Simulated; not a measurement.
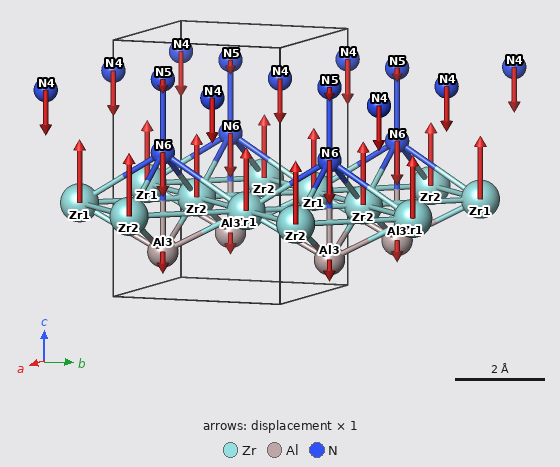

This is a relaxation of solid Zr2AlN3 (a generated structure, set up in P4mm) (coarse preliminary run). The starting structure is drawn; red arrows show the displacements (the part carried along by the change of the cell is left out), at their true length.

The picture is a ball-and-stick view of the cell of the calculation, repeated 2 × 2 × 1 with one cell outlined, seen slightly off an axis.

These are results of DFT PBE, scalar-relativistic, plane waves, PAW, not measurements. Set-up: plane-wave cutoff 420 eV; k-point mesh 4 × 4 × 4; occupations gaussian; smearing width 0.1 eV; no spin polarisation; cell and atoms relaxed; force threshold 0.04 eV/Å; at most 70 steps.

Question: Which element moves most?

Answer: Zirconium: up to 1.44 Å, against 1.04 Å for nitrogen.

Question: What happened in the run?

Answer: Over 18 accepted moves (21 points after the start) the energy falls by 3204 meV per atom. Largest force component: 11 eV/Å at the start, 0.0058 eV/Å at the end. Pressure: 19.21 GPa at the start and 0.35 GPa at the end. The line search rejected the trial steps at points 16, 19 of the run. At 1 point the geometry stayed and the basis and grid were re-selected for the new cell (energy shift of 4.2 meV per atom at most each time). The largest moves relative to the cell, 1.44 Å, are those of Zr1 and Zr2. Zr1 goes along +c. By element the largest moves are Zr 1.44 Å, N 1.04 Å, Al 0.50 Å. The drawn cell changes as follows: a = b 4.049 → 4.190 Å (+3.5 %), c 5.814 → 5.935 Å (+2.1 %); the volume changes by +9.3 %. Near-neighbour distances that change, for instance: Zr1–Al3 2.269 → 3.650 Å, Zr1–N4 3.435 → 2.124 Å, Zr1–N5 3.526 → 2.401 Å, N5–N6 1.657 → 2.376 Å. New bonds form, among them: Zr1–N4 (3.43 → 2.12 Å), Zr1–N5 (3.53 → 2.40 Å), Zr2–N4 (3.43 → 2.12 Å), Zr2–N5 (3.53 → 2.40 Å). Among the angles between lasting bonds that change: Zr1–N6–Al3 58.7° → 119.9°, Zr1–N6–Zr1 117.5° → 120.2°, N6–Zr2–N6 117.5° → 120.2°. The space group stays P4mm (No. 99).

Limits of the set-up: the k-point mesh is coarse for a cell with partly filled bands.

The PBE cell relaxation behind this (6 atoms in its input) took 4.8 min of wall time on one thread of Intel Xeon at 2.5 GHz (Skylake/Cascade Lake), with a peak memory of 0.38 GiB. The command was `dft run input.yaml --threads 1 --pin off --max-ram 2560MiB --backend cpu --events-out ev --progress --plain --runs-dir out`. The host was shared, so the time is rough. The program was a development build.
